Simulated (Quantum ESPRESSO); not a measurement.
# The (110) face of zinc-blende GaP (18-atom slab): surface electronic structure

Aim: the bands that angle-resolved photoemission would see on the (110) face of zinc-blende GaP (18-atom slab), and the vacuum level.

Program: Quantum ESPRESSO 7.5. Level of theory: DFT, PBEsol, plane waves, ultrasoft GBRV pseudopotentials, scalar-relativistic. Results are calculated unless marked as measured.

**1. Set-up**

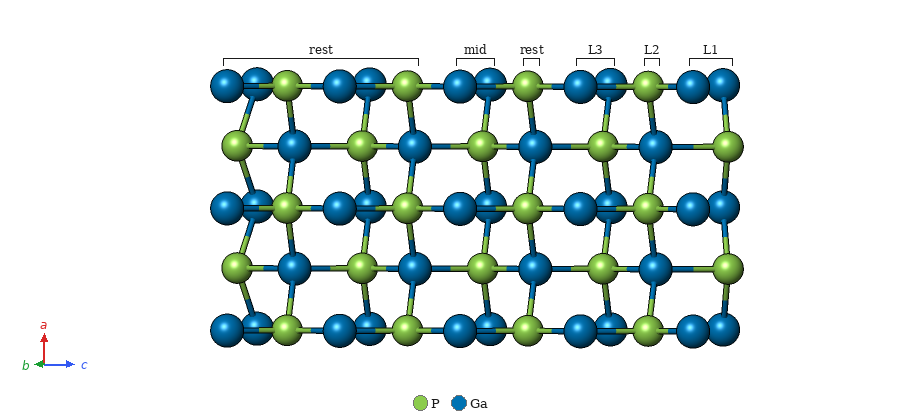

The cell as given, from the side, with the c axis across the page (phosphorus green, gallium blue). 2×1×1 cells are drawn. Some periodic images of atoms are drawn too.

The cell holds 18 atoms: 9 P and 9 Ga. Cell: a = 3.854 Å, b = 5.451 Å, c = 29.718 Å, α = 90.0°, β = 90.0°, γ = 90.0°. It derives from GaP. How the cell was made: stoichiometric; both faces alike; atomic planes: 9. Regions: L1, 2 atoms (1 Ga and 1 P); L2, 2 atoms (1 P and 1 Ga); L3, 2 atoms (1 P and 1 Ga); mid, 2 atoms (1 Ga and 1 P); rest, 10 atoms (5 Ga and 5 P). Vacuum lies along c.

**2. Relaxing the atoms**

Levels and vacuum steps follow bond lengths, so the atoms are relaxed first. 6 atoms are held to stand for the bulk.

relax.in

```
&control
  calculation = 'relax'
  prefix = 'pes'
  outdir = './tmp'
  pseudo_dir = './pp'
  tprnfor = .true.
  nstep = 45
  forc_conv_thr = 0.00117
/
&system
  ibrav = 0
  nat = 18
  ntyp = 2
  ecutwfc = 40.0
  ecutrho = 200.0
  occupations = 'smearing'
  nbnd = 122
  smearing = 'fd'
  degauss = 0.00147
/
&electrons
  conv_thr = 1.1e-07
  mixing_beta = 0.3
  electron_maxstep = 120
  mixing_mode = 'local-TF'
/
&ions
/
ATOMIC_SPECIES
P 30.9738 p_pbesol_v1.5.uspp.F.UPF
Ga 69.7230 ga_pbesol_v1.4.uspp.F.UPF
CELL_PARAMETERS angstrom
 3.854439064 0.000000000 0.000000000
 0.000000000 5.451000000 0.000000000
 0.000000000 0.000000000 29.717756257
ATOMIC_POSITIONS crystal
P 0.500000000 0.250000000 0.764450588
Ga 0.000000000 0.000000000 0.750990622
Ga 0.500000000 0.500000000 0.694552326
P 0.000000000 0.750000000 0.694552326
Ga 0.000000000 0.000000000 0.629701551
P 0.500000000 0.250000000 0.629701551
Ga 0.500000000 0.500000000 0.564850775 0 0 0
P 0.000000000 0.750000000 0.564850775 0 0 0
Ga 0.000000000 0.000000000 0.500000000 0 0 0
P 0.500000000 0.250000000 0.500000000 0 0 0
Ga 0.500000000 0.500000000 0.435149225 0 0 0
P 0.000000000 0.750000000 0.435149225 0 0 0
Ga 0.000000000 0.000000000 0.370298449
P 0.500000000 0.250000000 0.370298449
Ga 0.500000000 0.500000000 0.305447674
P 0.000000000 0.750000000 0.305447674
Ga 0.000000000 0.000000000 0.249009378
P 0.500000000 0.250000000 0.235549412
K_POINTS automatic
6 4 1 0 0 0
```

Started as:

```bash
$ OMP_NUM_THREADS=1 mpirun -n 4 pw.x -nk 2 -in relax.in > relax.out
```

Log:

```text
Program PWSCF v.7.5 starts

     This program is part of the open-source Quantum ESPRESSO suite
     for quantum simulation of materials; please cite
         "P. Giannozzi et al., J. Phys.:Condens. Matter 21 395502 (2009);
         "P. Giannozzi et al., J. Phys.:Condens. Matter 29 465901 (2017);
         "P. Giannozzi et al., J. Chem. Phys. 152 154105 (2020);
          URL
     in publications or presentations arising from this work. More details at

     Parallel version (MPI & OpenMP), running on       4 processor cores
     Number of MPI processes:                 4
     Threads/MPI process:                     1

     MPI processes distributed on     1 nodes
     596902 MiB available memory on the printing compute node when the environment starts

     Current dimensions of program PWSCF are:
     Max number of different atomic species (ntypx) = 10
     Max number of k-points (npk) =  40000
     Max angular momentum in pseudopotentials (lmaxx) =  4
     Message from routine setup:
     using ibrav=0 with symmetry is DISCOURAGED, use correct ibrav instead

     K-points division:     npool     =       2
     R & G space division:  proc/nbgrp/npool/nimage =       2
     Subspace diagonalization in iterative solution of the eigenvalue problem:
     a serial algorithm will be used

     Parallelization info
     --------------------
     sticks:   dense  smooth     PW     G-vecs:    dense   smooth      PW
     Min         603     476    138               100731    71996   11426
     Max         604     477    139               100740    72007   11441
     Sum        1207     953    277               201471   144003   22867

     Using Slab Decomposition

     bravais-lattice index     =            0
     lattice parameter (alat)  =       7.2838  a.u.
     unit-cell volume          =    4213.5678 (a.u.)^3
     number of atoms/cell      =           18
     number of atomic types    =            2
     number of electrons       =       216.00
     number of Kohn-Sham states=          122
     kinetic-energy cutoff     =      40.0000  Ry
     charge density cutoff     =     200.0000  Ry
     scf convergence threshold =      1.1E-07
     mixing beta               =       0.3000
     number of iterations used =            8  local-TF  mixing
     energy convergence thresh.=      1.0E-04
     force convergence thresh. =      1.2E-03
     Exchange-correlation= SLA  PW   PSX  PSC
                           (   1   4  10   8   0   0   0)
     nstep                     =           45

     celldm(1)=   7.283834  celldm(2)=   0.000000  celldm(3)=   0.000000
     celldm(4)=   0.000000  celldm(5)=   0.000000  celldm(6)=   0.000000

     crystal axes: (cart. coord. in units of alat)
               a(1) = (   1.000000   0.000000   0.000000 )
[...]
the Fermi energy is     2.7836 ev

!    total energy              =   -3874.58048232 Ry
[...]
smearing contrib. (-TS)   =      -0.00000000 Ry
     internal energy E=F+TS    =   -3874.58048232 Ry

     The total energy is F=E-TS. E is the sum of the following terms:
     one-electron contribution =  -16820.53008969 Ry
     hartree contribution      =    8441.68912106 Ry
     xc contribution           =    -484.79770387 Ry
     ewald contribution        =    4989.05819018 Ry

     convergence has been achieved in  12 iterations

[...]
Forces acting on atoms (cartesian axes, Ry/au):

[...]
atom   17 type  2   force =     0.00000000   -0.01148395    0.03049191
     atom   18 type  1   force =     0.00000000    0.01545116   -0.01181610

     Total force =     0.060613     Total SCF correction =     0.001048
     Energy error            =      6.3E-03 Ry
     Gradient error          =      3.0E-02 Ry/Bohr

     number of scf cycles    =   5
     number of bfgs steps    =   4

     energy             old  =   -3874.5742213609 Ry
     energy             new  =   -3874.5804823167 Ry

     CASE: energy            _new < energy            _old

     new trust radius        =       0.1190718177 bohr
     new conv_thr            =       0.0000000287 Ry

ATOMIC_POSITIONS (crystal)
[...]
Ga               0.5000000000        0.5000000000        0.4351492250    0   0   0
P                0.0000000000        0.7500000000        0.4351492250    0   0   0
[...]
Ga              -0.0000000000        0.0468019438        0.2524287955
P                0.5000000000        0.2550263789        0.2339485528

     XML data file
     NEW-OLD atomic charge density approx. for the potential

     Check: negative core charge=   -0.000001

[...]
per-process dynamical memory:   255.9 Mb

     Self-consistent Calculation

[...]
total energy              =   -3874.58619007 Ry
     estimated scf accuracy    <       0.00000008 Ry

     iteration # 12     ecut=    40.00 Ry     beta= 0.30
     Davidson diagonalization with overlap
     ethr =  3.48E-11,  avg # of iterations =  3.9

     negative rho (up, down):  7.190E-04 0.000E+00

     total cpu time spent up to now is     1028.8 secs

     total energy              =   -3874.58619012 Ry
     estimated scf accuracy    <       0.00000003 Ry

     iteration # 13     ecut=    40.00 Ry     beta= 0.30
     Davidson diagonalization with overlap
     ethr =  1.60E-11,  avg # of iterations =  3.3

     negative rho (up, down):  7.025E-04 0.000E+00

     total cpu time spent up to now is     1040.1 secs

     End of self-consistent calculation

[...]
k = 0.0000-0.3536 0.0000 ( 18008 PWs)   bands (ev):

[...]
k = 0.1667-0.3536 0.0000 ( 18008 PWs)   bands (ev):

[...]
6.5699   6.6452

          k = 0.3333 0.0000 0.0000 ( 18004 PWs)   bands (ev):

[...]
6.0244   6.1146

          k = 0.3333 0.1768 0.0000 ( 17982 PWs)   bands (ev):

[...]
-91.5931 -91.5930 -91.5925 -91.5925 -91.5913 -91.5913 -91.5910 -91.5907
   -91.5907 -91.5902 -91.5895 -91.5883 -91.5883 -91.5087 -91.5087 -91.5013
   -91.5013 -91.4904 -91.4904 -12.4085 -12.408
```

The job ended after 26 min (4 MPI ranks of AMD EPYC 9R14 (Zen 4), shared host).

The run was cut off at its time limit.

[end of part 1 of 5]

[Logs are printed without paths, hosts, clocks, repeated set-up lines and the standing remarks that a program may print on its own settings, such as how far it seeks lower states.]

[Hosts, paths, dates, database ids (printed as entryN), source tags and the programs' standing remarks are cut or masked in the printed files.]

[Maps of the electrostatic potential energy from the unnamed code leave out the sawtooth potential of an applied field or a dipole correction, so their vacuum need not be flat; work functions include it.]
